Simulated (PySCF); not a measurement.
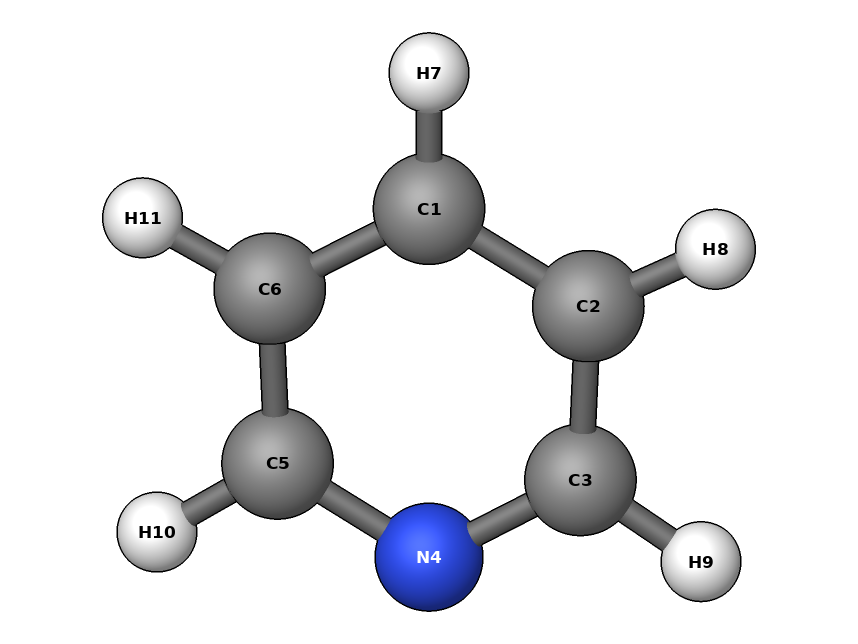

The questions are on ESP-fitted charges. Computed geometry: GFN2-xTB optimisation. No frequency run is at hand to confirm it as a minimum. Level of theory: PBE0/pcSseg-1, gas phase (PySCF 2.14.0).

List the ESP-fitted charges.

| atom | value (e) |
| --- | --- |
| C1 | 0.36 |
| C2 | −0.65 |
| C3 | 0.57 |
| N4 | −0.73 |
| C5 | 0.58 |
| C6 | −0.66 |
| H7 | 0.07 |
| H8 | 0.22 |
| H9 | 0.02 |
| H10 | 0.01 |
| H11 | 0.22 |

Time and hardware: the PBE0/pcSseg-1 NMR shielding run behind this (11 atoms in its input) took 7.5 s on one thread (processor not recorded).
